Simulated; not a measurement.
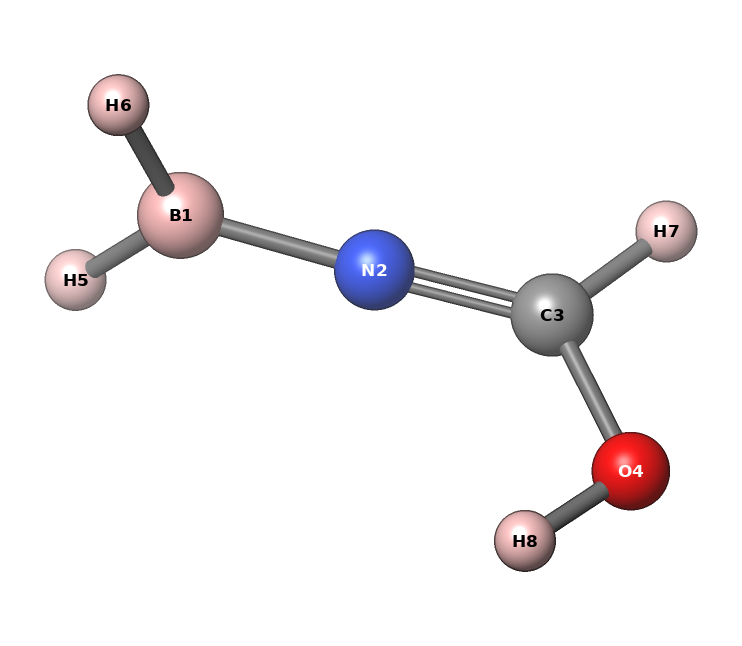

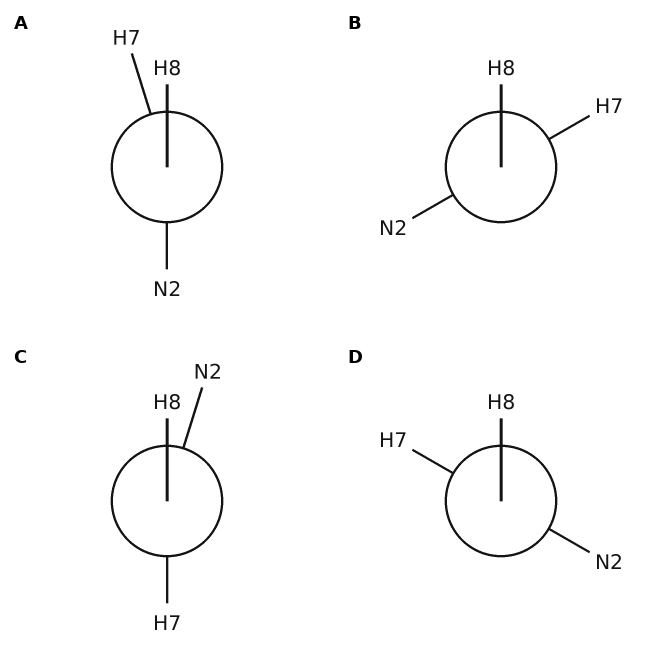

Atoms fade into the background with distance from the viewer. Bonds that would overlap in a projection are set slightly apart. The geometry was computed by an optimisation with PBE0-D4/def2-TZVP.

Which Newman projection shows the view along O4–C3, with O4 in front?

Answer. C. The torsion angle H8–O4–C3–N2 is 0°, synperiplanar (eclipsed).

Time and hardware: the PBE0-D4/def2-TZVP relaxation behind this (8 atoms in its input) took 36 s on 2 threads of Arm Neoverse N1. The host was shared, and the program was a development build.
